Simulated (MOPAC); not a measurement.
**C12H8O (dibenzofuran) at PM7**

What is the adiabatic ionisation energy of C12H8O (dibenzofuran) at PM7? 

Program for the calculation: MOPAC 23.2.5.

13 further runs of the same task are left out: 13 set aside as unsound or not needed.

## (1) The system as given

C12H8O: 21 atoms, total charge 0, spin state singlet. SMILES: `c1ccc2c(c1)oc1ccccc12`. All atoms were displaced at random from a relaxed shape. The run starts from this shape.

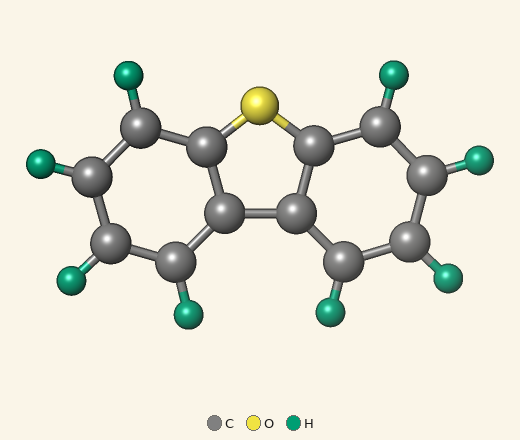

The structure, seen from a chosen angle (carbon grey, oxygen yellow, hydrogen teal).

## (2) A geometry optimisation at PM7

c12h8o.mop reads:

```
PM7 BONDS GNORM=0.02 GRADIENTS DISP CYCLES=300 AUX(PRECISION=6) T=10M THREADS=1
C12H8O charge 0

C     -3.003783 +1    -1.440874 +1    -0.760269 +1
C     -1.998416 +1    -2.390299 +1    -0.516582 +1
C     -0.719272 +1    -2.031348 +1    -0.194685 +1
C     -0.407463 +1    -0.675243 +1    -0.103192 +1
C     -1.392749 +1     0.277005 +1    -0.352992 +1
C     -2.688194 +1    -0.087306 +1    -0.693981 +1
O     -0.931366 +1     1.542500 +1    -0.230340 +1
C      0.390271 +1     1.419411 +1     0.098958 +1
C      1.298801 +1     2.440341 +1     0.340408 +1
C      2.582401 +1     2.094222 +1     0.674374 +1
C      2.983991 +1     0.768324 +1     0.756005 +1
C      2.080346 +1    -0.265781 +1     0.534460 +1
C      0.785983 +1     0.068819 +1     0.219671 +1
H     -3.985778 +1    -1.752652 +1    -1.028870 +1
H     -2.271053 +1    -3.444830 +1    -0.597952 +1
H      0.029556 +1    -2.801745 +1     0.016020 +1
H     -3.427869 +1     0.687101 +1    -0.891211 +1
H      1.001462 +1     3.473769 +1     0.251387 +1
H      3.296023 +1     2.897339 +1     0.860879 +1
H      4.000648 +1     0.542605 +1     1.026513 +1
H      2.377305 +1    -1.274590 +1     0.615233 +1
```

Run with:

```sh
$ mopac c12h8o.mop
```

c12h8o.out:

```text
MOPAC v23.2.5
PM7 CALCULATION RESULTS
[...]
 *  GNORM      - EXIT WHEN GRADIENT NORM DROPS BELOW 0.020
[...]
           Empirical Formula: C12 H8 O  =    21 atoms
      MOLECULAR POINT GROUP   :   C2v
[...]
 CYCLE:     1 TIME:   0.008 TIME LEFT: 10.00M  GRAD.:   115.149 HEAT:  27.51001
[...]
 CYCLE:    44 TIME:   0.004 TIME LEFT: 10.00M  GRAD.:     0.019 HEAT:  22.96412
[...]
     SCF FIELD WAS ACHIEVED
[...]
                              SUM =         22.96412 KCAL/MOL = FINAL HEAT OF FORMATION
          TOTAL ENERGY            =      -1876.22141 EV
          ELECTRONIC ENERGY       =     -10327.76372 EV
          CORE-CORE REPULSION     =       8451.54231 EV
          COSMO AREA              =        195.16 SQUARE ANGSTROMS
          COSMO VOLUME            =        199.59 CUBIC ANGSTROMS
          GRADIENT NORM           =          0.01950          =       0.00425 PER ATOM
          IONIZATION POTENTIAL    =          9.079094 EV
          HOMO LUMO ENERGIES (EV) =         -9.079 -0.636
          NO. OF FILLED LEVELS    =         31
          MOLECULAR WEIGHT        =        168.1946         POINT GROUP:  C2v
[...]
                             CARTESIAN COORDINATES
   1    C       -3.003306372    -1.425776873    -0.771667026
   2    C       -2.032092327    -2.401044677    -0.524121240
   3    C       -0.720190019    -2.057905702    -0.186502821
   4    C       -0.397870833    -0.713594242    -0.101337927
   5    C       -1.405117968     0.255312049    -0.358214711
   6    C       -2.707242989    -0.062571750    -0.693017983
   7    O       -0.923531649     1.552617813    -0.232328501
   8    C        0.415230259     1.409709315     0.111080524
   9    C        1.278612946     2.465046699     0.334277775
  10    C        2.590519517     2.121541042     0.670390650
  11    C        2.994223951     0.786428566     0.771804089
  12    C        2.104797141    -0.266431281     0.541797666
  13    C        0.797317391     0.044385294     0.206855860
[...]
              NET ATOMIC CHARGES AND DIPOLE CONTRIBUTIONS
  ATOM NO.   TYPE          CHARGE      No. of ELECS.   s-Pop       p-Pop
    1          C          -0.098147        4.0981     1.08461     3.01353
    2          C          -0.190594        4.1906     1.07956     3.11103
    3          C          -0.093522        4.0935     1.08082     3.01271
    4          C          -0.099459        4.0995     1.05938     3.04008
    5          C           0.171218        3.8288     1.09283     2.73595
    6          C          -0.213582        4.2136     1.07438     3.13920
    7          O          -0.227923        6.2279     1.87730     4.35062
    8          C           0.171224        3.8288     1.09285     2.73593
    9          C          -0.213565        4.2136     1.07439     3.13917
   10          C          -0.098117        4.0981     1.08463     3.01349
   11          C          -0.190630        4.1906     1.07954     3.11109
   12          C          -0.093501        4.0935     1.08080     3.01270
[...]
 DIPOLE           X         Y         Z       TOTAL
 POINT-CHG.     0.695    -1.167     0.176     1.370
 HYBRID        -0.250     0.420    -0.063     0.493
 SUM            0.445    -0.747     0.113     0.876
[...]
 * JOB ENDED NORMALLY *
[...]
```

Run time: 0.3 s. Hardware: 1 thread of Arm Neoverse V2, shared host.

Steps, from the record of the run:

```
step  energy from the first frame kept (eV)  largest force (eV/Å)
   0                                 0.0000                1.9993
   2                                -0.1515                0.7795
   4                                -0.1762                0.9386
   6                                -0.1897                0.2734
   8                                -0.1922                0.1033
  10                                -0.1942                0.1039
  12                                -0.1951                0.0902
  14                                -0.1956                0.0805
  16                                -0.1960                0.0513
  18                                -0.1963                0.0962
  20                                -0.1967                0.0461
  22                                -0.1969                0.0407
  24                                -0.1970                0.0289
  26                                -0.1970                0.0120
  28                                -0.1971                0.0050
  30                                -0.1971                0.0058
  32                                -0.1971                0.0102
  34                                -0.1971                0.0037
  36                                -0.1971                0.0037
  38                                -0.1971                0.0021
  40                                -0.1971                0.0014
  42                                -0.1971                0.0005
  43                                -0.1971                0.0003
```

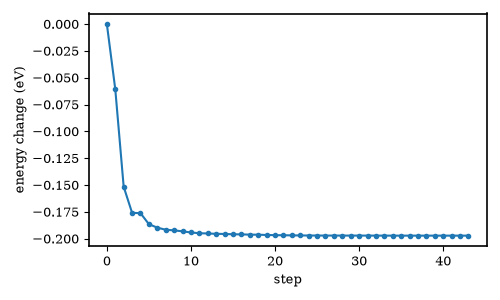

Energy along the run.

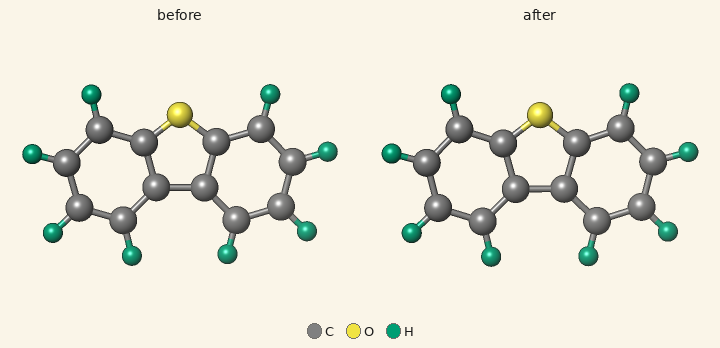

Before and after, at one scale.

After the run. Some bond lengths: C1–C2 1.398 Å, C2–C3 1.397 Å, C3–C4 1.385 Å, C4–C5 1.421 Å, C1–C6 1.397 Å, C5–C6 1.382 Å, C5–O7 1.390 Å, O7–C8 1.389 Å, C8–C9 1.382 Å, C9–C10 1.397 Å, C10–C11 1.398 Å, C11–C12 1.397 Å, C4–C13 1.448 Å, C8–C13 1.421 Å, C12–C13 1.385 Å, C1–H14 1.090 Å. Some angles: C1–C2–C3 121.6°, C2–C1–C6 121.6°, C2–C3–C4 118.1°, C3–C4–C5 119.1°, C3–C4–C13 135.5°, C5–C4–C13 105.5°, C4–C5–C6 123.7°, C4–C5–O7 112.0°, C6–C5–O7 124.3°, C1–C6–C5 116.0°.

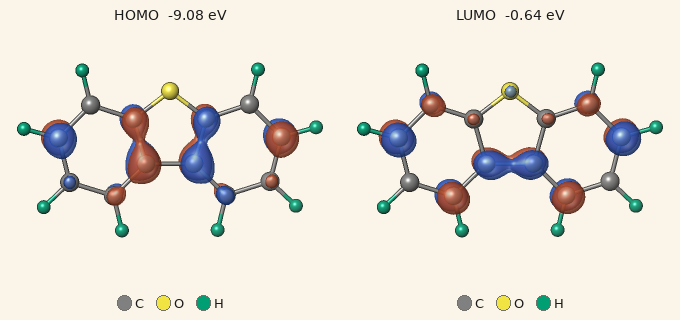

Frontier orbitals of this run, surfaces at ±0.2 Å^-3/2.

## (3) The doublet cation: a structure relaxation at PM7

calc.mop reads:

```
PM7 DISP GNORM=0.05 CYCLES=300 CHARGE=1 THREADS=1 AUX(PRECISION=6)
optimise of C12H8O

C     -3.003306 +1    -1.425777 +1    -0.771667 +1
C     -2.032092 +1    -2.401045 +1    -0.524121 +1
C     -0.720190 +1    -2.057906 +1    -0.186503 +1
C     -0.397871 +1    -0.713594 +1    -0.101338 +1
C     -1.405118 +1     0.255312 +1    -0.358215 +1
C     -2.707243 +1    -0.062572 +1    -0.693018 +1
O     -0.923532 +1     1.552618 +1    -0.232329 +1
C      0.415230 +1     1.409709 +1     0.111081 +1
C      1.278613 +1     2.465047 +1     0.334278 +1
C      2.590520 +1     2.121541 +1     0.670391 +1
C      2.994224 +1     0.786429 +1     0.771804 +1
C      2.104797 +1    -0.266431 +1     0.541798 +1
C      0.797317 +1     0.044385 +1     0.206856 +1
H     -4.015629 +1    -1.734461 +1    -1.032190 +1
H     -2.304549 +1    -3.452313 +1    -0.596073 +1
H      0.027343 +1    -2.823945 +1     0.004173 +1
H     -3.453878 +1     0.701136 +1    -0.883152 +1
H      0.955864 +1     3.497556 +1     0.253054 +1
H      3.315011 +1     2.914106 +1     0.857576 +1
H      4.025946 +1     0.562204 +1     1.036263 +1
H      2.428738 +1    -1.301057 +1     0.623136 +1
```

Run with:

```sh
$ mopac calc.mop
```

calc.out, shortened:

```text
MOPAC v23.2.5
PM7 CALCULATION RESULTS
[...]
 *  GNORM      - EXIT WHEN GRADIENT NORM DROPS BELOW 0.050
[...]
           Empirical Formula: C12 H8 O  =    21 atoms
      MOLECULAR POINT GROUP   :   C2v
[...]
 CYCLE:     1 TIME:   0.020 TIME LEFT:  2.00D  GRAD.:   140.853 HEAT:  221.6576
[...]
 CYCLE:    42 TIME:   0.008 TIME LEFT:  2.00D  GRAD.:     0.036 HEAT:  217.1775
[...]
     SCF FIELD WAS ACHIEVED
[...]
                              SUM =        217.17752 KCAL/MOL = FINAL HEAT OF FORMATION
          TOTAL ENERGY            =      -1867.79874 EV
          ELECTRONIC ENERGY       =     -10299.79957 EV
          CORE-CORE REPULSION     =       8432.00083 EV
          COSMO AREA              =        195.11 SQUARE ANGSTROMS
          COSMO VOLUME            =        199.53 CUBIC ANGSTROMS
          GRADIENT NORM           =          0.03588          =       0.00783 PER ATOM
          IONIZATION POTENTIAL    =         13.711685 EV
          ALPHA SOMO LUMO (EV)    =        -13.712 -5.729
          BETA  SOMO LUMO (EV)    =        -13.930 -7.728
          NO. OF ALPHA ELECTRONS  =         31
          NO. OF BETA  ELECTRONS  =         30
          MOLECULAR WEIGHT        =        168.1946         POINT GROUP:  C2v
[...]
                             CARTESIAN COORDINATES
[...]
              NET ATOMIC CHARGES AND DIPOLE CONTRIBUTIONS
  ATOM NO.   TYPE          CHARGE      No. of ELECS.   s-Pop       p-Pop
    1          C           0.051225        3.9488     1.11624     2.83253
    2          C          -0.179011        4.1790     1.09169     3.08732
    3          C          -0.036509        4.0365     1.09579     2.94072
    4          C          -0.061300        4.0613     1.07783     2.98347
    5          C           0.222190        3.7778     1.11457     2.66324
    6          C          -0.222758        4.2228     1.08347     3.13929
    7          O          -0.165538        6.1655     1.87866     4.28687
    8          C           0.234141        3.7659     1.11710     2.64875
    9          C          -0.232358        4.2324     1.08251     3.14985
   10          C           0.054978        3.9450     1.11707     2.82795
   11          C          -0.171378        4.1714     1.09293     3.07845
   12          C          -0.048766        4.0488     1.09442     2.95434
[...]
                    (S**2)  =    0.865369
[...]
 * JOB ENDED NORMALLY *
[...]
```

Wall time 0.4 s (1 thread of Arm Neoverse V2, shared host).

Steps, from the record of the run:

```
step  energy from the first frame kept (eV)  largest force (eV/Å)
   0                                 0.0000                3.0695
   2                                -0.1406                1.5289
   4                                -0.1909                0.2487
   6                                -0.1926                0.1573
   8                                -0.1933                0.1192
  10                                -0.1936                0.1158
  12                                -0.1939                0.0717
  14                                -0.1940                0.0550
  16                                -0.1941                0.0291
  18                                -0.1941                0.0300
  20                                -0.1942                0.0310
  22                                -0.1942                0.0199
  24                                -0.1942                0.0117
  26                                -0.1943                0.0119
  28                                -0.1943                0.0059
  30                                -0.1943                0.0060
  32                                -0.1943                0.0015
  34                                -0.1943                0.0016
  36                                -0.1943                0.0015
  38                                -0.1943                0.0031
  40                                -0.1943                0.0012
  41                                -0.1943                0.0006
```

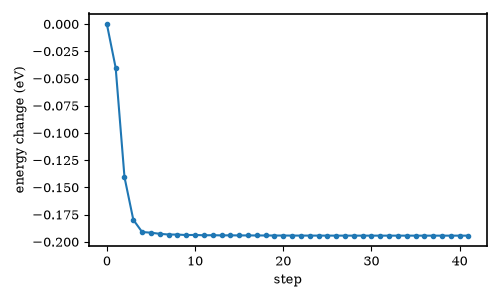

Energy along the run.

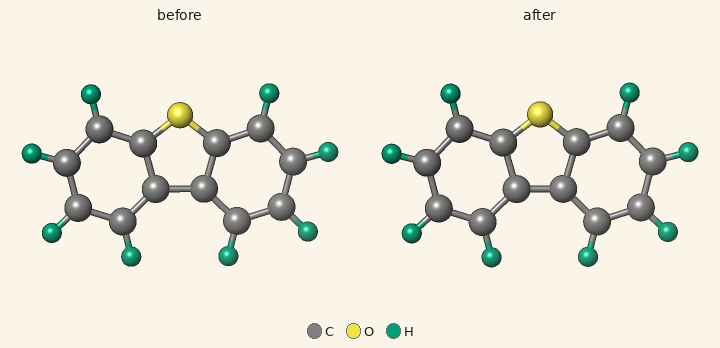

Before and after, at one scale.

After the run. Some bond lengths: C1–C2 1.419 Å, C2–C3 1.377 Å, C3–C4 1.417 Å, C4–C5 1.454 Å, C1–C6 1.402 Å, C5–C6 1.374 Å, C5–O7 1.386 Å, O7–C8 1.380 Å, C8–C9 1.377 Å, C9–C10 1.398 Å, C10–C11 1.423 Å, C11–C12 1.374 Å, C4–C13 1.396 Å, C8–C13 1.457 Å, C12–C13 1.418 Å, C1–H14 1.100 Å. Some angles: C1–C2–C3 122.0°, C2–C1–C6 121.8°, C2–C3–C4 118.3°, C3–C4–C5 118.0°, C3–C4–C13 135.9°, C5–C4–C13 106.1°, C4–C5–C6 123.8°, C4–C5–O7 111.2°, C6–C5–O7 125.0°, C1–C6–C5 116.1°.

## (4) What came out

Level: PM7.

| quantity | value |
| --- | --- |
| run 1, PM7: total energy at the end | -68.94987 Eh |
| run 1, PM7: dipole moment | 0.88 D |
| run 1, PM7: HOMO energy | -9.08 eV |
| run 1, PM7: LUMO energy | -0.64 eV |
| run 1, PM7: HOMO–LUMO gap | 8.44 eV |
| run 1, PM7: dispersion energy | -14.16 kJ/mol |
| run 1, PM7: heat of formation | 23.0 kcal/mol |
| doublet cation: total energy at the end | -68.64034 Eh |
| doublet cation: HOMO energy (over α and β) | -13.71 eV |
| doublet cation: LUMO energy (over α and β) | -7.73 eV |
| doublet cation: dispersion energy | -14.23 kJ/mol |
| doublet cation: heat of formation | 217.2 kcal/mol |
| doublet cation: ⟨S²⟩ | 0.865 |
| adiabatic ionisation energy (to the doublet cation, no zero-point term) | 8.422 eV |

What this shows: The adiabatic ionisation energy (to the doublet cation, no zero-point term) is 8.42 eV (813 kJ/mol). The optimisation (run 1, PM7) took 43 steps and changed the energy by -0.197 eV. ⟨S²⟩ (doublet cation) is 0.87 where a pure doublet has 0.75: the reference is spin-contaminated. The optimisation (doublet cation) took 41 steps and changed the energy by -0.194 eV.
